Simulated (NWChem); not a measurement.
## Run report: CH3CuO, energy and gradient calculation

System: CH3CuO.
Method: HF/STO-3G, RHF (NWChem 7.3.0).

The run did not end well. The geometry comes from this level: PBE0-D4/def2-TZVP.

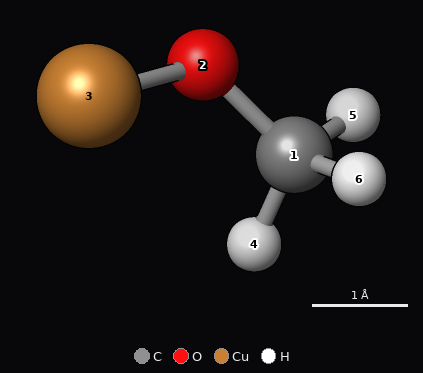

The structure (ball-and-stick view, seen at a tilt; atoms are numbered from 1 in the order of the input). Sticks mark near contacts. Bond lengths as drawn: Cu–O 1.79 Å, C–H 1.10 Å and C–O 1.39 Å.

The input:
```python
from ase import Atoms
from ase.calculators.nwchem import NWChem

molecule = Atoms('COCuHHH', positions=[
    [0.449400, -0.190500, 0.012000],
    [-0.425200, 0.803000, -0.416700],
    [-2.169800, 0.732600, -0.018300],
    [0.212700, -1.190800, -0.383600],
    [1.458600, 0.061500, -0.347500],
    [0.516500, -0.279900, 1.107800],
])

calc = NWChem(
    label='geom',
    theory='scf',
    memory='2200 mb',
    basis='STO-3G',
    basispar='spherical bse',
    scf={'nopen': '0', 'rhf': None, 'thresh': '1e-08', 'maxiter': '80'},
)
molecule.calc = calc

forces = molecule.get_forces()
print(f"energy = {molecule.get_potential_energy():.6f} eV")
print("forces (eV/A):")
for s, f in zip(molecule.symbols, forces):
    print(f"{s:2s} {f[0]:10.5f} {f[1]:10.5f} {f[2]:10.5f}")
print("dipole (e A):", molecule.get_dipole_moment().round(4))
```

File geom.nwi:
```
title "geom"

permanent_dir geom

scratch_dir geom

start geom

geometry units angstrom nocenter noautosym noautoz
  C  4.4940000000000002e-01 -1.9050000000000000e-01 1.2000000000000000e-02
  O  -4.2520000000000002e-01 8.0300000000000005e-01 -4.1670000000000001e-01
  Cu -2.1698000000000000e+00 7.3260000000000003e-01 -1.8300000000000000e-02
  H  2.1270000000000000e-01 -1.1908000000000001e+00 -3.8360000000000000e-01
  H  1.4585999999999999e+00 6.1499999999999999e-02 -3.4749999999999998e-01
  H  5.1649999999999996e-01 -2.7989999999999998e-01 1.1077999999999999e+00
end

memory 2200 mb

basis spherical bse noprint
   * library STO-3G
end

scf
  nopen 0
  rhf
  thresh 1e-08
  maxiter 80
end

task scf gradient
```

Machine: 1 thread of Intel Xeon (Granite Rapids), 128 GiB of memory available, shared host.

Launch command:
```bash
export ASE_NWCHEM_COMMAND="nwchem PREFIX.nwi > PREFIX.nwo"
python run.py
```

The program's output:
```
0:scf_gradient: scf energy failed:Received an Error in Communication
--------------------------------------------------------------------------
MPI_ABORT was invoked on rank 0 in communicator MPI COMM 3 DUP FROM 0
  Proc: [[35991,0],0]
  Errorcode: -1

NOTE: invoking MPI_ABORT causes Open MPI to kill all MPI processes.
You may or may not see output from other processes, depending on
exactly when Open MPI kills them.
--------------------------------------------------------------------------
ase.calculators.calculator.CalculationFailed: Calculator "nwchem" failed with command "nwchem geom.nwi > geom.nwo" failed in . with error code 255
```

Outcome:

```csv
quantity,value
outcome,not converged
basis functions,31
wall time,14 s
peak memory,0.096 GiB
```

Diagnosis:

The run did not converge. Its last values are not results. Notes on the run: scf_gradient: scf energy failed.
